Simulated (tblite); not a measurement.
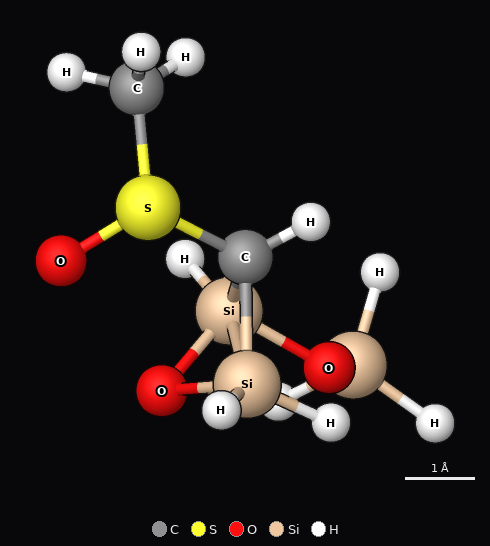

**Figure 1.** The starting structure (ball-and-stick view, seen at an oblique angle). Bond lengths as drawn: C–H 1.09 to 1.14 Å, C–S 1.77 to 1.78 Å, C–Si 1.86 to 1.90 Å, H–Si 1.43 to 1.48 Å, O–S 1.50 Å, O–Si 1.69 to 1.74 Å and Si–Si 2.33 Å.

# Run report: C₂H₁₀O₃SSi₃, geometry relaxation (part 1 of 2)

C₂H₁₀O₃SSi₃, computed with GFN2-xTB geometry optimisation, gas phase (tblite 0.8.0).

It belongs to a series of runs on one base structure; here: H on C replaced by SOCH3.

The input
```
{"job": {"kind": "relax", "xc": "GFN2-xTB", "basis": "xTB"}, "charge": 0, "multiplicity": 1}
C     -3.049100     1.312600    -0.921700
S     -2.311700    -0.243800    -0.485600
O     -2.225100    -1.226100    -1.622500
C     -0.820700    -0.109300     0.467900
Si    -0.182000    -1.855100     0.853600
O      0.352000    -1.840400    -0.800600
Si     0.790200    -0.190400    -0.450300
O      2.080500    -0.270400     0.706200
Si     3.482700     0.535800     0.233300
H     -4.078300     1.382900    -0.438900
H     -3.260300     1.333600    -2.011900
H     -2.475400     2.197800    -0.661200
H     -0.879800     0.554300     1.347900
H     -1.173500    -2.838100     1.189700
H      0.996000    -1.723900     1.713100
H      0.972200     0.674300    -1.569200
H      3.293100     2.002400     0.237500
H      4.511400     0.261100     1.268000
H      3.967900     0.051800    -1.047600
```

The first line tells a small driver script what to run in tblite; the rest is the geometry in Å.

Machine: 1 CPU thread, shared host.

Launch command:
```bash
OMP_NUM_THREADS=1 python <driver script> task.json out
```

The program's output
```
step      E/eV     max force
  0    -818.20326    5.100
  1    -818.99726    3.013
  2    -819.49904    1.086
  3    -819.64274    0.974
  4    -819.85657    1.252
  5    -819.98778    1.103
  6    -820.08993    0.782
  7    -820.15930    0.553
  8    -820.22149    0.647
  9    -820.29242    0.826
 10    -820.38209    0.786
 11    -820.46949    0.683
 12    -820.54957    0.653
 13    -820.63039    0.709
 14    -820.69408    0.621
 15    -820.74310    0.457
 16    -820.78952    0.407
 17    -820.82720    0.520
 18    -820.86987    0.610
 19    -820.91472    0.471
 20    -820.94935    0.405
 21    -820.97429    0.382
 22    -820.98286    0.428
 23    -821.00286    0.340
 24    -821.01310    0.220
 25    -821.02705    0.221
 26    -821.03499    0.247
 27    -821.04379    0.172
 28    -821.04831    0.130
 29    -821.05181    0.108
 30    -821.05531    0.186
 31    -821.05974    0.241
 32    -821.06495    0.225
 33    -821.07009    0.166
 34    -821.07442    0.147
 35    -821.07854    0.148
 36    -821.08345    0.230
 37    -821.08915    0.243
 38    -821.09483    0.242
 39    -821.09954    0.179
 40    -821.10385    0.149
 41    -821.10827    0.189
 42    -821.11327    0.208
 43    -821.11730    0.148
 44    -821.11949    0.110
 45    -821.12089    0.102
 46    -821.12253    0.127
 47    -821.12462    0.159
 48    -821.12661    0.124
 49    -821.12802    0.071
 50    -821.12900    0.087
 51    -821.13001    0.096
 52    -821.13130    0.110
 53    -821.13268    0.090
 54    -821.13394    0.097
 55    -821.13502    0.098
 56    -821.13607    0.080
 57    -821.13717    0.079
 58    -821.13830    0.078
 59    -821.13943    0.078
 60    -821.14049    0.074
 61    -821.14155    0.078
 62    -821.14285    0.090
 63    -821.14472    0.131
 64    -821.14709    0.139
 65    -821.14952    0.106
 66    -821.15140    0.115
 67    -821.15298    0.087
 68    -821.15445    0.105
 69    -821.15670    0.095
 70    -821.15903    0.089
 71    -821.16078    0.116
 72    -821.16135    0.092
 73    -821.16293    0.075
 74    -821.16480    0.099
 75    -821.16694    0.080
 76    -821.16809    0.073
 77    -821.16901    0.088
 78    -821.16958    0.087
 79    -821.17040    0.085
 80    -821.17127    0.075
 81    -821.17217    0.098
 82    -821.17310    0.093
 83    -821.17410    0.089
 84    -821.17500    0.109
 85    -821.17551    0.115
 86    -821.17669    0.111
 87    -821.17773    0.073
 88    -821.17926    0.068
 89    -821.18003    0.085
 90    -821.18132    0.115
 91    -821.18246    0.086
 92    -821.18390    0.076
 93    -821.18500    0.068
 94    -821.18562    0.119
 95    -821.18646    0.067
 96    -821.18732    0.059
 97    -821.18861    0.092
 98    -821.18944    0.083
 99    -821.19005    0.072
100    -821.19044    0.050
101    -821.19074    0.047
102    -821.19107    0.052
103    -821.19149    0.059
104    -821.19198    0.044
105    -821.19243    0.062
106    -821.19299    0.068
107    -821.19346    0.062
108    -821.19394    0.048
109    -821.19443    0.043
110    -821.19496    0.046
111    -821.19530    0.073
112    -821.19563    0.047
113    -821.19582    0.027
114    -821.19606    0.026
115    -821.19623    0.039
116    -821.19646    0.039
117    -821.19663    0.034
118    -821.19677    0.029
119    -821.19689    0.025
120    -821.19698    0.024
121    -821.19708    0.028
122    -821.19717    0.026
123    -821.19730    0.026
124    -821.19746    0.033
125    -821.19765    0.036
126    -821.19786    0.040
127    -821.19807    0.036
128    -821.19822    0.026
129    -821.19830    0.025
130    -821.19836    0.023
131    -821.19844    0.030
132    -821.19853    0.034
133    -821.19863    0.024
134    -821.19870    0.016
135    -821.19875    0.017
136    -821.19879    0.017
137    -821.19883    0.017
138    -821.19886    0.011
139    -821.19888    0.011
140    -821.19890    0.012
141    -821.19893    0.014
142    -821.19896    0.016
143    -821.19900    0.013
144    -821.19903    0.011
145    -821.19905    0.009
```

Trajectory as extended XYZ (Å, eV, eV/Å), 12 of the 146 frames kept, from step=0 to step=145
```
19
Properties=species:S:1:pos:R:3:forces:R:3 step=0 energy=-818.20326
C    -3.0491    1.3126   -0.9217   -1.1990   2.0510  -1.5410
S    -2.3117   -0.2438   -0.4856   -2.6050  -4.1500   1.4150
O    -2.2251   -1.2261   -1.6225    0.6810   2.0430   0.5720
C    -0.8207   -0.1093    0.4679    1.1990   1.6130   1.3730
Si   -0.1820   -1.8551    0.8536   -0.4570  -1.7110  -0.6090
O     0.3520   -1.8404   -0.8006    1.1200   1.4380   2.1140
Si    0.7902   -0.1904   -0.4503    1.3590  -0.8830  -0.6210
O     2.0805   -0.2704    0.7062    0.0570   1.6270  -2.6180
Si    3.4827    0.5358    0.2333   -0.0680  -0.3360   1.0650
H    -4.0783    1.3829   -0.4389    1.4580  -0.3230  -0.2800
H    -3.2603    1.3336   -2.0119    0.3010   0.0080   0.5270
H    -2.4754    2.1978   -0.6612    0.0540  -0.0660   0.0670
H    -0.8798    0.5543    1.3479   -0.6500  -0.0920  -0.7220
H    -1.1735   -2.8381    1.1897   -0.1070  -0.2320  -0.1850
H     0.9960   -1.7239    1.7131   -0.4840  -0.5920   0.3120
H     0.9722    0.6743   -1.5692    0.2010   0.0530  -0.4510
H     3.2931    2.0024    0.2375   -0.2180  -0.3190  -0.1160
H     4.5114    0.2611    1.2680   -0.5090  -0.1200  -0.1700
H     3.9679    0.0518   -1.0476   -0.1320  -0.0110  -0.1310
19
Properties=species:S:1:pos:R:3:forces:R:3 step=13 energy=-820.63039
C    -2.9968    1.3326   -0.8236    0.1300  -0.4190  -0.0340
S    -2.4320   -0.4197   -0.3112    0.2330   0.4270   0.0220
O    -1.9953   -1.0188   -1.5761   -0.1490   0.0120  -0.0740
C    -0.8452   -0.0969    0.5608   -0.2620  -0.2790   0.3250
Si   -0.2354   -1.9287    0.9670   -0.1530   0.0120  -0.3050
O     0.6310   -1.7915   -0.4391    0.1830  -0.1280   0.1080
Si    0.6680   -0.1351   -0.6182   -0.1060  -0.2020   0.2750
O     1.9664    0.3132    0.2411   -0.0080   0.0520  -0.1270
Si    3.5495    0.6647    0.1425   -0.0230   0.0540   0.1160
H    -4.0046    1.5377   -0.4247    0.6930  -0.1240  -0.0870
H    -3.0484    1.1655   -1.9010   -0.0360   0.4640   0.1640
H    -2.2694    2.1087   -0.5567   -0.3730  -0.3700  -0.0980
H    -1.0437    0.6497    1.3227    0.1540  -0.0140   0.0550
H    -1.2312   -2.9993    0.8150    0.1900   0.2990  -0.0110
H     0.6600   -2.1418    2.1164   -0.1990   0.1890  -0.1950
H     0.8147    0.4197   -1.9399   -0.2430  -0.1880  -0.1030
H     3.4401    2.1250    0.1867    0.3110   0.0170  -0.0510
H     4.1885    0.0804    1.3344   -0.1790   0.0740  -0.1760
H     4.1740    0.1437   -1.0885   -0.1650   0.1230   0.1960
19
Properties=species:S:1:pos:R:3:forces:R:3 step=26 energy=-821.03499
C    -2.8432    1.3060   -0.7906    0.0750  -0.0260   0.0050
S    -2.3976   -0.4298   -0.3294    0.0640  -0.2340   0.0460
O    -1.9080   -1.0582   -1.5670   -0.0960   0.0440  -0.0080
C    -0.8639   -0.1746    0.6078    0.0290  -0.0280  -0.0360
Si   -0.2834   -1.9814    0.9606    0.1190   0.0280   0.0350
O     0.8584   -1.7687   -0.2099    0.0550   0.0640   0.0010
Si    0.6169   -0.1658   -0.6162    0.0020  -0.0430  -0.0270
O     1.8673    0.7237   -0.0979   -0.1110  -0.0430  -0.0670
Si    3.4831    0.7919    0.1099   -0.1280  -0.0360  -0.1060
H    -3.8011    1.5180   -0.3342   -0.0260   0.1120   0.0910
H    -2.9400    1.3149   -1.8641   -0.0050   0.0640  -0.2180
H    -2.0843    2.0012   -0.4687    0.0790   0.1310   0.0530
H    -1.0065    0.5530    1.3982   -0.0460  -0.0130   0.0060
H    -1.2513   -2.9815    0.5508    0.0450  -0.0260   0.0290
H     0.3606   -2.1779    2.2542   -0.0150   0.0050  -0.0230
H     0.4475    0.0203   -2.0404    0.0590  -0.0030   0.1160
H     3.7381    2.2235    0.1870   -0.0550   0.1050   0.1000
H     3.8311    0.0486    1.3130   -0.0280  -0.0050   0.0900
H     4.1665    0.2462   -1.0554   -0.0170  -0.0980  -0.0870
19
Properties=species:S:1:pos:R:3:forces:R:3 step=40 energy=-821.10385
C    -2.7116    1.3543   -0.7683   -0.0310   0.0410  -0.0370
S    -2.4325   -0.4355   -0.3477   -0.0720   0.0240  -0.1130
O    -2.0161   -1.0619   -1.6086   -0.0060  -0.1180  -0.0230
C    -0.8876   -0.2573    0.5780    0.0220   0.0590   0.0490
Si   -0.1969   -1.9984    1.0035    0.0110  -0.1100  -0.0330
O     1.0049   -1.7101   -0.0943    0.0150  -0.0810   0.0100
Si    0.5883   -0.1934   -0.6406    0.0000   0.0340  -0.0190
O     1.7461    0.8630   -0.2574   -0.0050   0.0420   0.0760
Si    3.3418    0.8248    0.0720    0.0590  -0.0070   0.0380
H    -3.6314    1.6495   -0.2741    0.0730   0.1120   0.0660
H    -2.8459    1.4208   -1.8421    0.0210  -0.0600  -0.0120
H    -1.8746    1.9715   -0.4628   -0.0360  -0.0220   0.0430
H    -1.0483    0.4698    1.3631    0.0350   0.0760   0.0880
H    -1.0538   -3.0613    0.5165   -0.0110  -0.0610  -0.0020
H     0.3461   -2.1972    2.3415    0.0310   0.0860  -0.0530
H     0.4081   -0.1374   -2.0673   -0.0110  -0.0320  -0.0520
H     3.6492    2.2417    0.2631   -0.0580  -0.0340  -0.0530
H     3.5753    0.0585    1.2938   -0.0270  -0.0100   0.0160
H     4.0292    0.2077   -1.0608   -0.0100   0.0600   0.0130
19
Properties=species:S:1:pos:R:3:forces:R:3 step=53 energy=-821.13268
C    -2.6475    1.3896   -0.7712    0.0240  -0.0340  -0.0250
S    -2.4701   -0.4191   -0.3459   -0.0420   0.0140  -0.0080
O    -2.1035   -1.0947   -1.5978    0.0000   0.0260   0.0240
C    -0.9045   -0.2992    0.5629   -0.0440   0.0170  -0.0200
Si   -0.1695   -2.0290    0.9828    0.0130   0.0160  -0.0090
O     1.0109   -1.7325   -0.1314   -0.0300   0.0450  -0.0410
Si    0.5624   -0.2125   -0.6576    0.0720  -0.0520  -0.0120
O     1.6686    0.8715   -0.2028    0.0200  -0.0160  -0.0560
Si    3.2729    0.8340    0.0989   -0.0530   0.0040   0.0130
H    -3.5120    1.7733   -0.2387    0.0630  -0.0010   0.0430
H    -2.8203    1.4553   -1.8385   -0.0020  -0.0350  -0.0370
H    -1.7510    1.9371   -0.5052   -0.0040  -0.0030   0.0050
H    -1.0330    0.4276    1.3579    0.0090   0.0090   0.0390
H    -0.9611   -3.1570    0.5429   -0.0480  -0.0380   0.0100
H     0.4185   -2.0871    2.3125    0.0080  -0.0310   0.0410
H     0.4221   -0.2010   -2.0918   -0.0150   0.0270   0.0000
H     3.5515    2.2553    0.2600    0.0030   0.0440   0.0180
H     3.4943    0.0564    1.3133    0.0230   0.0020   0.0330
H     3.9615    0.2413   -1.0427    0.0030   0.0060  -0.0150
19
Properties=species:S:1:pos:R:3:forces:R:3 step=66 energy=-821.15140
C    -2.5674    1.3892   -0.7842    0.0010   0.0620  -0.0090
S    -2.4837   -0.4092   -0.3129    0.0280   0.0670  -0.0120
O    -2.1544   -1.1220   -1.5548   -0.0080  -0.0120   0.0490
C    -0.9040   -0.3193    0.5729    0.0210   0.0190   0.0010
Si   -0.1896   -2.0643    0.9612   -0.0350   0.0080   0.0150
O     0.9394   -1.7857   -0.2146    0.0370  -0.0050   0.0400
Si    0.5348   -0.2399   -0.6875   -0.0200  -0.0360   0.0020
O     1.6593    0.8349   -0.2554   -0.0060  -0.0450   0.0240
Si    3.2445    0.8810    0.1239    0.0060  -0.0030  -0.0030
H    -3.3351    1.8682   -0.1804    0.0970  -0.0480  -0.0380
H    -2.8428    1.4202   -1.8334   -0.0180   0.0270   0.0380
H    -1.6031    1.8679   -0.6353   -0.0920  -0.0400  -0.0280
H    -0.9947    0.4109    1.3722   -0.0480  -0.0400   0.0080
H    -1.0139   -3.2063    0.6158    0.0100   0.0500  -0.0540
H     0.4360   -2.1189    2.2757    0.0580  -0.0170   0.0160
H     0.3445   -0.1670   -2.1132   -0.0020   0.0040  -0.0300
H     3.4644    2.3127    0.3108   -0.0320   0.0040  -0.0130
H     3.4751    0.1283    1.3572   -0.0180  -0.0010  -0.0460
H     3.9808    0.3286   -1.0105    0.0220   0.0070   0.0420
```

Cost: the GFN2-xTB geometry optimisation behind this (19 atoms in its input) took 1.5 s of wall time on one thread of Arm Neoverse V2, with a peak memory of 0.18 GiB. The machine was shared with other jobs.
